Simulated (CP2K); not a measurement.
# CH5ClNOY (SMILES C[O][Y]([NH2])[Cl]), run twice

Aim: energy and forces of CH5ClNOY at PM6.

Program for the calculation: CP2K 2026.2.

6 further runs of the same task are left out: 2 that didn't finish, 4 set aside as unsound or not needed.

### 1 The structure to begin with

The species is CH5ClNOY (10 atoms), meant as a singlet with charge 0. As SMILES, `C[O][Y]([NH2])[Cl]`. Geometry: a GFN2-xTB relaxation, a rough one for these elements and not checked as a minimum. This is one conformer, not always the lowest.

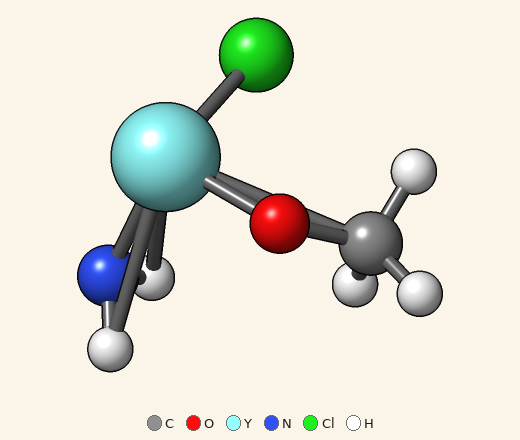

Viewed from a chosen angle; carbon grey, oxygen red, yttrium teal, nitrogen blue, chlorine green, hydrogen white.

### 2 First attempt

Input file job.inp:

```
&GLOBAL
   PROJECT job
   RUN_TYPE ENERGY_FORCE
   PRINT_LEVEL MEDIUM
&END GLOBAL

&FORCE_EVAL
   METHOD QS
   &DFT
      # Quickstep
      &QS
         METHOD PM6
         EPS_DEFAULT 1.0E-10
         &SE
            &COULOMB
               CUTOFF [angstrom] 50
               RC_RANGE [angstrom] 0
            &END COULOMB
            &EXCHANGE
               CUTOFF [angstrom] 50
               RC_RANGE [angstrom] 0
            &END EXCHANGE
         &END SE
      &END QS
      &POISSON
         PERIODIC NONE
         POISSON_SOLVER ANALYTIC
      &END POISSON
      &SCF
         SCF_GUESS ATOMIC
         EPS_SCF 1.0E-06
         MAX_SCF 150
         &DIAGONALIZATION
            ALGORITHM STANDARD
         &END DIAGONALIZATION
         &MIXING
            METHOD DIRECT_P_MIXING
            ALPHA 0.4
         &END MIXING
      &END SCF
      # extra output
      &PRINT
         &MOMENTS
            PERIODIC F
            REFERENCE COM
            MAX_MOMENT 1
         &END MOMENTS
         &MO ON
            ENERGIES T
            OCCUPATION_NUMBERS T
            NDIGITS 6
            &EACH
               QS_SCF 0
            &END EACH
            ADD_LAST NUMERIC
         &END MO
         &HIRSHFELD OFF
         &END HIRSHFELD
      &END PRINT
   &END DFT
   # atoms, cell and kinds
   &SUBSYS
      &CELL
         ABC [Ang] 10.9 12.1 11.9
         PERIODIC NONE
      &END CELL
      &COORD
         C     -0.840690    -1.267580     0.233980
         O      0.535720    -1.183310     0.463330
         Y      1.584020     0.099840    -0.510550
         N      1.033670     1.909680     0.401190
         Cl     0.326660     0.234480    -2.535250
         H     -1.330450    -0.275870     0.305390
         H     -1.271640    -1.916770     1.006960
         H     -1.059980    -1.709870    -0.751890
         H      0.868390     1.878560     1.411370
         H      0.154310     2.230850    -0.024540
      &END COORD
      &TOPOLOGY
         &CENTER_COORDINATES
         &END CENTER_COORDINATES
      &END TOPOLOGY
   &END SUBSYS
   &PRINT
      &FORCES ON
      &END FORCES
   &END PRINT
&END FORCE_EVAL
```

Run with:

```bash
OMP_NUM_THREADS=1 cp2k.psmp -i job.inp > job.out 2>&1
```

The program printed:

```text
*******************************************************************************
 *   ___                                                                       *
 *  /   \                                                                      *
 * [ABORT]                                                                     *
 *  \___/                            Unknown unit: Ang                         *
 *    |                                                                        *
 *  O/|                                                                        *
 * /| |                                                                        *
 * / \                                                   common/cp_units.F:384 *
 *******************************************************************************

 ===== Routine Calling Stack =====

            6 val_create_parsing
            5 section_vals_parse
            4 section_vals_parse
            3 section_vals_parse
            2 section_vals_parse
            1 read_input
```

Run time: 1 s. Hardware: 1 thread of Intel Xeon Platinum 8259CL at 2.50GHz (Skylake/Cascade Lake), shared host; peak memory 0.16 GiB.

### 3 What went wrong

The program refused the input.

The telling line is `\___/                            Unknown unit: Ang`. The fault: the input holds a word that the program doesn't know.

### 4 Second attempt

Input file qs.inp:

```
&FORCE_EVAL
 METHOD QUICKSTEP
 &DFT
  CHARGE 0
  MULTIPLICITY 1
  &QS
   METHOD PM6
   EPS_DEFAULT 1.0E-10
   &SE
    &COULOMB
     CUTOFF [angstrom] 50
     RC_RANGE [angstrom] 0
    &END COULOMB
    &EXCHANGE
     CUTOFF [angstrom] 50
     RC_RANGE [angstrom] 0
    &END EXCHANGE
   &END SE
  &END QS
  &POISSON
   PERIODIC NONE
   POISSON_SOLVER ANALYTIC
  &END POISSON
  &SCF
   SCF_GUESS ATOMIC
   EPS_SCF 1.0E-06
   MAX_SCF 150
   &DIAGONALIZATION
    ALGORITHM STANDARD
   &END DIAGONALIZATION
   &MIXING
    METHOD DIRECT_P_MIXING
    ALPHA 0.4
   &END MIXING
  &END SCF
  &PRINT
   &MOMENTS
    PERIODIC F
    REFERENCE COM
    MAX_MOMENT 1
   &END MOMENTS
   &MO ON
    ENERGIES T
    OCCUPATION_NUMBERS T
    NDIGITS 6
    &EACH
     QS_SCF 0
    &END EACH
    ADD_LAST NUMERIC
   &END MO
   &HIRSHFELD OFF
   &END HIRSHFELD
  &END PRINT
 &END DFT
 &SUBSYS
  &CELL
   ABC [angstrom] 10.9 12.1 11.9
   PERIODIC NONE
  &END CELL
  &COORD
   C     -0.840690    -1.267580     0.233980
   O      0.535720    -1.183310     0.463330
   Y      1.584020     0.099840    -0.510550
   N      1.033670     1.909680     0.401190
   Cl     0.326660     0.234480    -2.535250
   H     -1.330450    -0.275870     0.305390
   H     -1.271640    -1.916770     1.006960
   H     -1.059980    -1.709870    -0.751890
   H      0.868390     1.878560     1.411370
   H      0.154310     2.230850    -0.024540
  &END COORD
  &TOPOLOGY
   &CENTER_COORDINATES
   &END CENTER_COORDINATES
  &END TOPOLOGY
 &END SUBSYS
 &PRINT
  &FORCES ON
  &END FORCES
 &END PRINT
&END FORCE_EVAL

&GLOBAL
 PROJECT_NAME qs
 RUN_TYPE ENERGY_FORCE
 PRINT_LEVEL MEDIUM
&END GLOBAL
```

Run with:

```bash
OMP_NUM_THREADS=1 cp2k.psmp qs.inp > qs.out
```

The program printed:

```text
CP2K| version string:                                       CP2K version 2026.2
[...]
 GLOBAL| Method name                                                        CP2K
[...]
 GLOBAL| Run type                                                   ENERGY_FORCE
[...]
                             - Atoms:                                         10
[...]
                             - Spherical basis functions:                     35
[...]
 Number of electrons:                                                         30
[...]
     1 P_Mix/Diag. 0.40E+00    0.0     1.92484700       -28.7116679282 -2.87E+01
[...]
    17 DIIS/Diag.  0.64E-07    0.0     0.00000014       -35.0588403315 -1.09E-12
  *** SCF run converged in    17 steps ***
  Core-core repulsion energy [eV]:                           1873.30135926056346
  Core Hamiltonian energy [eV]:                             -1585.53500126653239
  Two-electron integral energy [eV]:                        -2483.53183964150594
  Electronic energy [eV]:                                   -2827.30092108728559
  Total energy [eV]:                                         -953.99956182672190
  Atomic reference energy [eV]:                               940.22872477115038
  Heat of formation [kcal/mol]:                              -317.56307176575666
[...]
 SE_DIPOLE| Moment [Debye]         -2.72688158       1.46571615      -1.76190029
 SE_DIPOLE| Derivative [a.u.]       0.00000000       0.00000000       0.00000000
 ENERGY| Total FORCE_EVAL ( QS ) energy [hartree]            -35.058840331520472
 FORCES| Atomic forces [hartree/bohr]
 FORCES|   Atom     x               y               z               |f|
 FORCES|      1 -2.63043477E-02 -1.29093053E-02  9.01447132E-03   3.06566398E-02
 FORCES|      2 -1.90016021E-02 -4.25298175E-02  2.33032517E-02   5.20853895E-02
 FORCES|      3  6.96080320E-02  4.26296886E-03 -2.22491530E-02   7.32016109E-02
 FORCES|      4 -1.27148236E-02  3.60980068E-02  2.81541790E-02   4.75120051E-02
 FORCES|      5 -1.42595391E-02  3.31435549E-04 -4.11128111E-02   4.35167502E-02
 FORCES|      6 -8.79937882E-04  5.16557359E-04  1.03574691E-03   1.45392360E-03
 FORCES|      7 -1.33831188E-03 -3.14481968E-03  3.81989456E-03   5.12567693E-03
 FORCES|      8 -7.63740064E-06 -2.63355232E-03 -2.49737317E-03   3.62939786E-03
 FORCES|      9  1.30831026E-03  9.81105263E-03 -1.57862464E-03   1.00229978E-02
 FORCES|     10  3.58985743E-03  1.01974736E-02  2.11041844E-03   1.10149630E-02
 FORCES| Sum     1.00613962E-16 -2.98372438E-16  1.11022302E-16
 FORCES| Total atomic force                                       3.33879069E-16
[...]
```

Run time: 1.1 s. Hardware: 1 thread of Intel Xeon Platinum 8259CL at 2.50GHz (Skylake/Cascade Lake), shared host; peak memory 0.19 GiB.

### 5 What came out

Level: PM6.

| quantity | value |
| --- | --- |
| total energy | -35.05884 Eh |
| dipole moment | 3.56 D |
| HOMO energy | -8.33 eV |
| heat of formation at this unrelaxed shape | -317.6 kcal/mol |
| largest force on an atom | 3.764 eV/Å |

In words: The largest force is 3.76 eV/Å: the shape isn't a stationary point for this species at this level.
